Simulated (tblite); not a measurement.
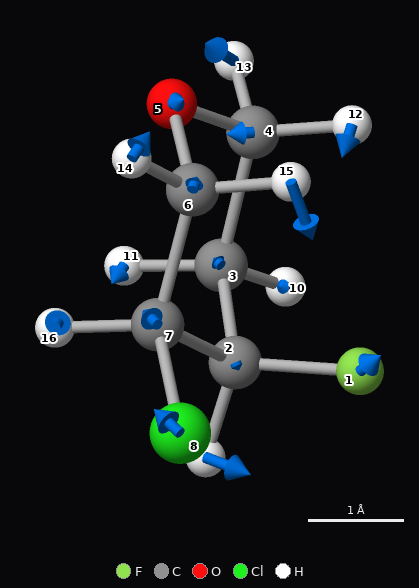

This is a relaxation of C5H8ClFO. The starting structure is drawn; blue arrows show the displacements, magnified 10 times. The two geometries are superimposed by the best rigid fit.

A ball-and-stick model, seen from a free direction.

The calculation used GFN2-xTB geometry optimisation, gas phase in tblite 0.8.0. 

### Which element moves most?

Hydrogen: up to 0.078 Å, against 0.043 Å for chlorine.

### Describe the change and its energy.

The atom that moves furthest after the best rigid fit is an H atom (0.078 Å). By element the largest moves are H 0.078 Å, Cl 0.043 Å, F 0.036 Å, C 0.033 Å, O 0.021 Å. Some distances before and after: C–F 1.357 → 1.379 Å, C–H 1.112 → 1.093 Å, C–O 1.429 → 1.411 Å, C–C 1.511 → 1.529 Å. Bond angles that change, for instance: C–C–H 112.6° → 109.2°, H–C–H 106.9° → 109.3°, C–C–H 111.5° → 109.3°. Over 34 geometry steps the energy falls by 1.82 kcal/mol.
